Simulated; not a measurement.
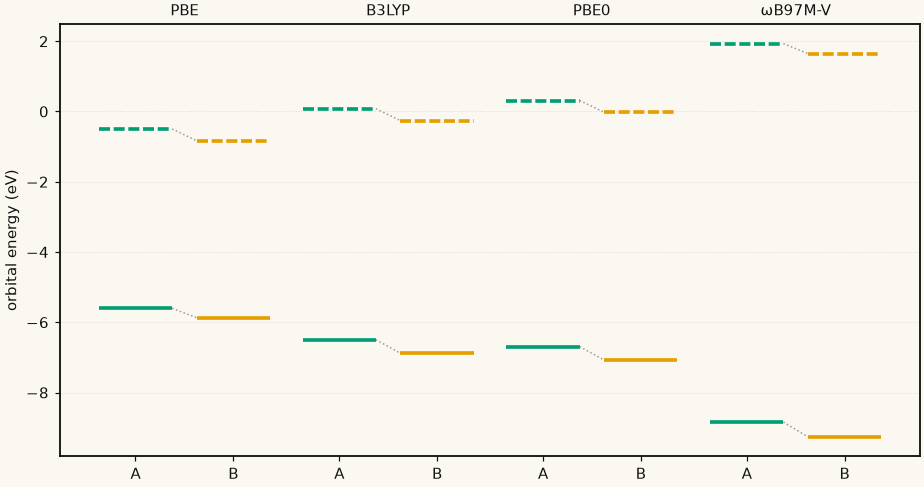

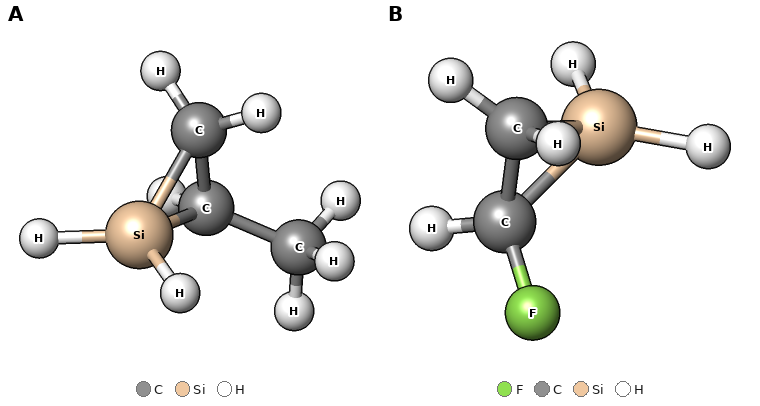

One change: A, C₃H₈Si (SMILES C[C@@H]1C[SiH2]1), becomes B, C₂H₅FSi (SMILES F[C@H]1C[SiH2]1). CH₃ on C is replaced by F. HOMO (solid) and LUMO (dashed) computed in def2-TZVPP at PBE0-D4/def2-TZVP geometries, both minima by their frequencies, gas phase. Empty levels above zero depend strongly on the basis.

Question: What does the change do to HOMO and LUMO?

Answer: PBE: the HOMO falls by 0.27 eV, the LUMO falls by 0.33 eV, and the separation goes from 5.10 to 5.04 eV. B3LYP: the HOMO falls by 0.38 eV, the LUMO falls by 0.34 eV, and the separation goes from 6.58 to 6.62 eV. PBE0: the HOMO falls by 0.39 eV, the LUMO falls by 0.33 eV, and the separation goes from 7.00 to 7.06 eV. ωB97M-V: the HOMO falls by 0.42 eV, the LUMO falls by 0.28 eV, and the separation goes from 10.78 to 10.91 eV.

Question: Do the functionals agree on the effect?

Answer: They agree on the direction for both levels; the HOMO shift lies between −0.42 and −0.27 eV and the LUMO shift between −0.34 and −0.28 eV, while the separations themselves differ by up to 5.9 eV between functionals.
